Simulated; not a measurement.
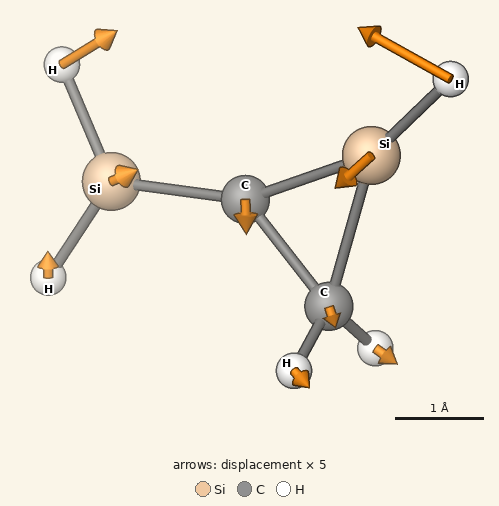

A relaxation of C₂H₅Si₂ (charge +1). The starting structure is drawn; orange arrows show the displacements, magnified 5 times. The two geometries are superimposed by the best rigid fit.

A ball-and-stick model, seen at a tilt.

Method: RKS PBE0-D4/def2-TZVP.

Input file:
```yaml
crystal:
  periodic: [false, false, false]
  atoms:
    - {symbol: Si, position_ang: [-0.901180, 1.396720, -0.970840]}
    - {symbol: C, position_ang: [0.087900, 0.109890, -0.216930]}
    - {symbol: Si, position_ang: [1.477130, -1.023830, -0.035090]}
    - {symbol: C, position_ang: [-0.028600, -0.814370, 1.073240]}
    - {symbol: H, position_ang: [-0.422310, 2.012190, -2.194670]}
    - {symbol: H, position_ang: [-2.164190, 1.868190, -0.427570]}
    - {symbol: H, position_ang: [2.723250, -1.675230, -0.339310]}
    - {symbol: H, position_ang: [-0.823760, -1.551540, 1.075520]}
    - {symbol: H, position_ang: [0.051770, -0.322020, 2.035640]}
basis:
  gaussian: {orbitals: def2-TZVP}
total_charge: 1
hamiltonian: {xc: pbe0, dispersion: d4}
relax: {f_tol: 0.005, max_steps: 200}
```

Launched with:
```bash
dft run in.yaml --threads 2 --pin off --events-out ev --progress --plain --max-ram 4352MiB
```

Describe the change and its energy.

After 9 accepted moves (10 points after the start) the energy has fallen by 0.284 eV. Largest force component: 3.3 eV/Å at the start, 0.0019 eV/Å at the end. The line search rejected the trial step at point 8 of the run, counted from 0. The atom that moves furthest after the best rigid fit is H7 (0.27 Å). By element the largest moves are H 0.27 Å, Si 0.13 Å, C 0.08 Å. Among the contacts that change: C2–Si3 1.802 → 1.710 Å, Si3–C4 1.881 → 1.815 Å, Si1–C2 1.790 → 1.723 Å, Si3–H7 1.439 → 1.475 Å. Bond angles that change, for instance: C2–Si3–H7 158.6° → 150.5°, C4–Si3–H7 150.3° → 156.3°, Si1–C2–C4 135.9° → 141.3°.

Timing: the PBE0-D4/def2-TZVP relaxation behind this (9 atoms in its input) took 53 s of wall time on 2 threads of Arm Neoverse V1. The host was shared, so the time is rough. The program was a development build.
